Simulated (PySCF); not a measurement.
# Two runs on C₃H₈O₂Si

System: C₃H₈O₂Si, SMILES C=CC[SiH](O)O.
Method of the first run: TDDFT HF/def2-SVPD, vertical, gas phase, core orbitals frozen in the response (PySCF 2.14.0).

The geometry comes from this level: PBE0-D3(BJ)/def2-SVP. Text and figures count atoms from 1; the logs count them from 0 in places.

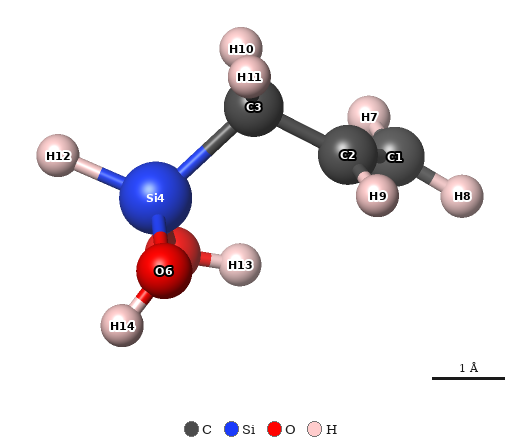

**Figure 1.** The structure (ball-and-stick view, seen at a tilt; atoms are numbered from 1 in the order of the input). Bond lengths as drawn: C–C 1.34 to 1.49 Å, C–H 1.09 to 1.10 Å, C–Si 1.88 Å, H–O 0.96 to 0.97 Å, H–Si 1.49 Å and O–Si 1.66 Å.

## Input file, the first run
```
{"job": {"kind": "uv", "xc": "HF", "basis": "def2-SVPD", "ip": true}, "charge": 0, "multiplicity": 1}
C     -2.313815    -0.470212    -0.230270
C     -1.437467     0.435944    -0.681123
C     -0.197525     0.869507     0.026546
Si     1.237106    -0.178770    -0.588825
O      0.799808    -1.778284    -0.521450
O      1.524736     0.346753    -2.142010
H     -2.217389    -0.921362     0.763547
H     -3.176915    -0.769890    -0.829928
H     -1.587174     0.855174    -1.683848
H     -0.279440     0.711859     1.114858
H      0.023807     1.933544    -0.152469
H      2.463082    -0.070205     0.247000
H     -0.129758    -1.921026    -0.744295
H      2.190771    -0.137085    -2.639305
```

The first line tells a small driver script what to run in PySCF; the rest is the geometry in Å.

Hardware: 1 CPU thread, shared host.

## Output (the first run)
```
final grid: 110944 points
cycle   1  E = -556.6045043470  dE =  7.350e-01  |g| = 7.010e-01  |ddm| = 4.462e+00
cycle   2  E = -556.6968521349  dE = -9.235e-02  |g| = 3.872e-01  |ddm| = 1.436e+00
cycle   3  E = -556.7255295115  dE = -2.868e-02  |g| = 7.107e-02  |ddm| = 4.336e-01
cycle   4  E = -556.7271583104  dE = -1.629e-03  |g| = 9.280e-03  |ddm| = 1.956e-01
cycle   5  E = -556.7272036635  dE = -4.535e-05  |g| = 2.454e-03  |ddm| = 3.747e-02
cycle   6  E = -556.7272072657  dE = -3.602e-06  |g| = 1.105e-03  |ddm| = 8.994e-03
cycle   7  E = -556.7272077681  dE = -5.024e-07  |g| = 2.905e-04  |ddm| = 3.154e-03
cycle   8  E = -556.7272078164  dE = -4.825e-08  |g| = 1.020e-04  |ddm| = 1.060e-03
cycle   9  E = -556.7272078213  dE = -4.933e-09  |g| = 2.743e-05  |ddm| = 3.530e-04
cycle  10  E = -556.7272078218  dE = -4.894e-10  |g| = 1.028e-05  |ddm| = 1.062e-04
converged SCF energy = -556.7272078218

Static polarisability (au): isotropic 65.231, principal 57.066 59.289 79.339

Singlet excitations
state   eV       nm        f      main configurations
  1   7.0518    175.8   0.42834   H->L+4 0.44, H->L+2 0.25, H->L+1 0.12
  2   7.5500    164.2   0.05441   H->L 0.39, H->L+1 0.33, H->L+3 0.18
  3   8.3345    148.8   0.00249   H->L+3 0.34, H->L+5 0.19, H->L+1 0.19
  4   8.7196    142.2   0.03905   H->L+4 0.34, H->L+2 0.18, H->L+6 0.15
  5   8.8686    139.8   0.03469   H->L+2 0.32, H->L 0.21
  6   9.1390    135.7   0.00411   H-4->L+4 0.21, H-1->L+4 0.14, H-4->L+2 0.10
  7   9.3293    132.9   0.01862   H->L+5 0.26, H->L+6 0.22, H->L 0.08
  8   9.4687    130.9   0.01675   H->L+7 0.17, H-1->L 0.15, H-3->L 0.14
  9   9.6203    128.9   0.02426   H->L+8 0.23, H->L+6 0.14, H->L+3 0.12
 10   9.7078    127.7   0.00978   H->L+7 0.15, H->L+11 0.11, H-3->L 0.08

Triplet excitations (Tamm-Dancoff, eV): 3.6281 7.2721 8.1683 8.3889
Vertical ionisation energy (delta-SCF) = 8.3698 eV
```

For the second run the input was changed thus:
```diff
-"xc": "HF"
+"xc": "PBE0"
```

What does this change do to the results?

The total energies belong to different methods, so their difference says nothing on which is more stable or more accurate. The HOMO goes from −9.78 to −7.38 eV. The LUMO goes from 2.22 to −0.21 eV. The lowest excitation goes from 7.05 to 6.57 eV. The strongest computed line goes from 7.05 to 6.57 eV (the strongest in each run, whichever transition that is). The method changes from HF to PBE0. The SCF takes 13 iterations against 10.

## Output (the second run)
```
coarse grid: 12016 points
cycle   1  E = -558.2045357500  dE =  5.499e-01  |g| = 9.194e-01  |ddm| = 4.896e+00
cycle   2  E = -557.9891300576  dE =  2.154e-01  |g| = 1.398e+00  |ddm| = 2.231e+00
cycle   3  E = -558.3685799611  dE = -3.794e-01  |g| = 9.724e-02  |ddm| = 1.281e+00
cycle   4  E = -558.3704943513  dE = -1.914e-03  |g| = 3.820e-02  |ddm| = 1.613e-01
cycle   5  E = -558.3708787734  dE = -3.844e-04  |g| = 6.677e-03  |ddm| = 5.768e-02
cycle   6  E = -558.3708882992  dE = -9.526e-06  |g| = 2.793e-03  |ddm| = 1.507e-02
final grid: 110944 points
cycle   7  E = -558.4547656570  dE = -2.647e-05  |g| = 1.038e-02  |ddm| = 1.017e-01
cycle   8  E = -558.4547285652  dE =  3.709e-05  |g| = 1.639e-02  |ddm| = 3.105e-02
cycle   9  E = -558.4547908176  dE = -6.225e-05  |g| = 1.365e-03  |ddm| = 1.894e-02
cycle  10  E = -558.4547912946  dE = -4.771e-07  |g| = 2.431e-04  |ddm| = 1.856e-03
cycle  11  E = -558.4547913054  dE = -1.080e-08  |g| = 1.254e-04  |ddm| = 4.749e-04
cycle  12  E = -558.4547913089  dE = -3.455e-09  |g| = 2.290e-05  |ddm| = 1.723e-04
cycle  13  E = -558.4547913090  dE = -1.301e-10  |g| = 3.306e-06  |ddm| = 5.192e-05
converged SCF energy = -558.4547913090

Static polarisability (au): isotropic 70.492, principal 61.835 64.248 85.393

Singlet excitations
state   eV       nm        f      main configurations
  1   6.5673    188.8   0.28243   H->L 0.91
  2   6.6782    185.7   0.02251   H->L+1 0.90
  3   7.2702    170.5   0.03739   H->L+2 0.86
  4   7.5130    165.0   0.03732   H->L+3 0.77, H->L+4 0.10
  5   7.6840    161.4   0.02214   H-1->L 0.71, H->L+4 0.09, H-4->L 0.09
  6   7.7071    160.9   0.04426   H->L+4 0.72, H->L+3 0.14
  7   7.8572    157.8   0.00198   H-2->L 0.91
  8   7.9504    155.9   0.00931   H-1->L+1 0.55, H-4->L 0.12, H->L+5 0.11
  9   8.0205    154.6   0.03478   H->L+5 0.82
 10   8.1807    151.6   0.01489   H-2->L+1 0.36, H-4->L 0.27, H-3->L 0.18

Triplet excitations (Tamm-Dancoff, eV): 4.1692 6.5253 7.0297 7.1701
Vertical ionisation energy (delta-SCF) = 9.3866 eV
```

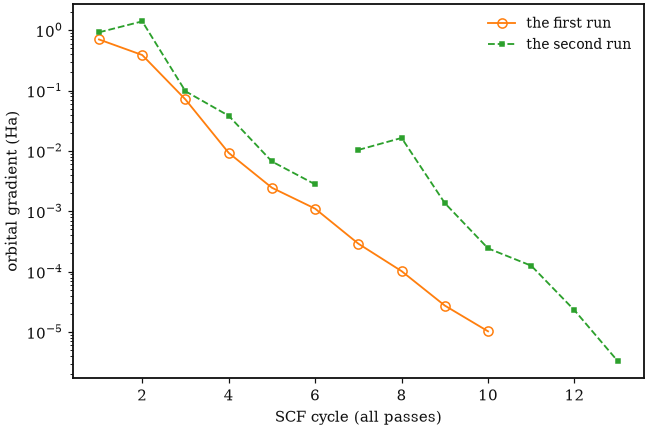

**Figure 2.** Convergence of the two runs: orbital gradient against the SCF cycle. A break in a curve parts two SCF passes (coarse and final grid). The first run takes 10 cycles in all, and the second run takes 13.

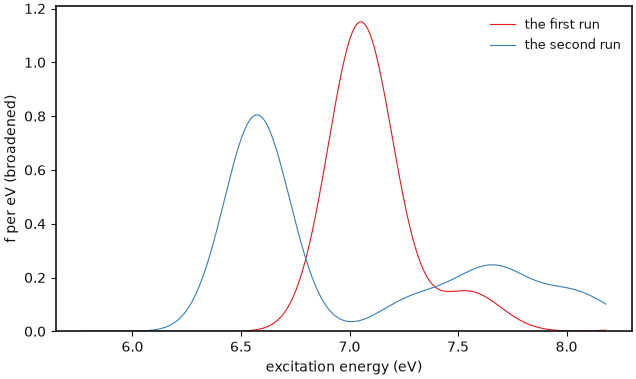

**Figure 3.** Absorption of the two runs from their computed states, each broadened by a Gaussian of 0.35 eV full width; the range ends where the shorter list of states ends.

## The two runs side by side

| quantity | the first run | the second run |
| --- | --- | --- |
| outcome | converged | converged |
| total energy (hartree) | −556.727208 | −558.454791 |
| HOMO (eV) | −9.78 | −7.38 |
| LUMO (eV) | 2.22 | −0.21 |
| dipole moment (D) | 0.52 | 0.54 |
| lowest excitation (eV) | 7.05 | 6.57 |
| SCF iterations | 10 | 13 |
| strongest computed line (eV) | 7.05 | 6.57 |
| basis functions | 194 | 194 |
| wall time (shared host) | 24 s | 87 s |
